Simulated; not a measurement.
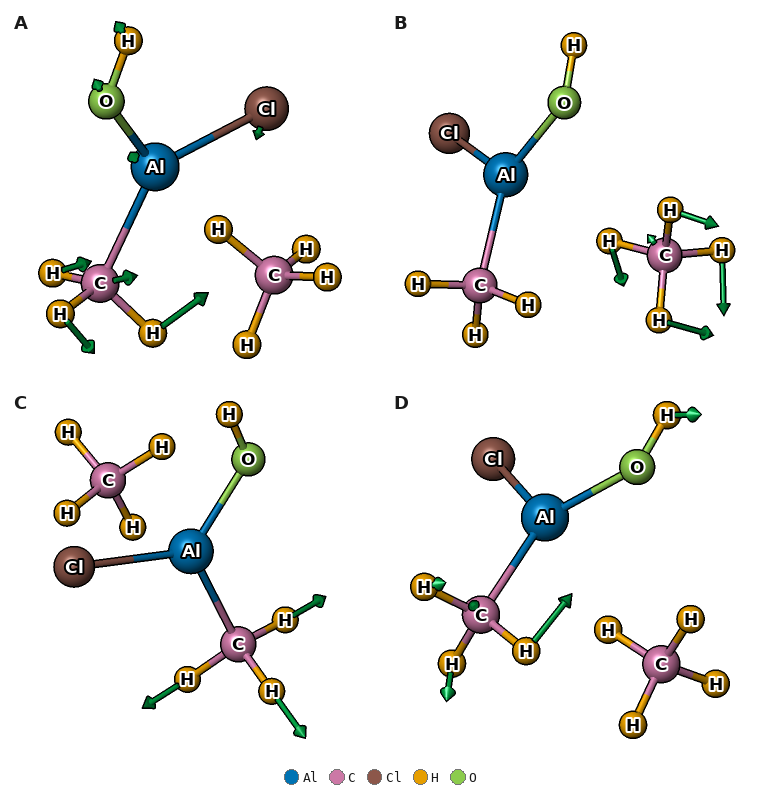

4 normal modes of one molecule or complex, as arrows. Harmonic vibrations computed with RKS PBE0-D4/def2-TZVP at a stationary point of the same level.

Question: Match the panels to the wavenumbers 157 cm⁻¹, 725 cm⁻¹, 1336 cm⁻¹, 3048 cm⁻¹.

Answer: A: 157 cm⁻¹
B: 1336 cm⁻¹, H–C–H bending
C: 3048 cm⁻¹, in-phase stretching of 3 C–H bonds
D: 725 cm⁻¹

The PBE0-D4/def2-TZVP vibrational analysis behind this (13 atoms in its input) took 1.9 min on 8 threads of Arm Neoverse V1. The host was shared, so the time is rough. The program was a development build.
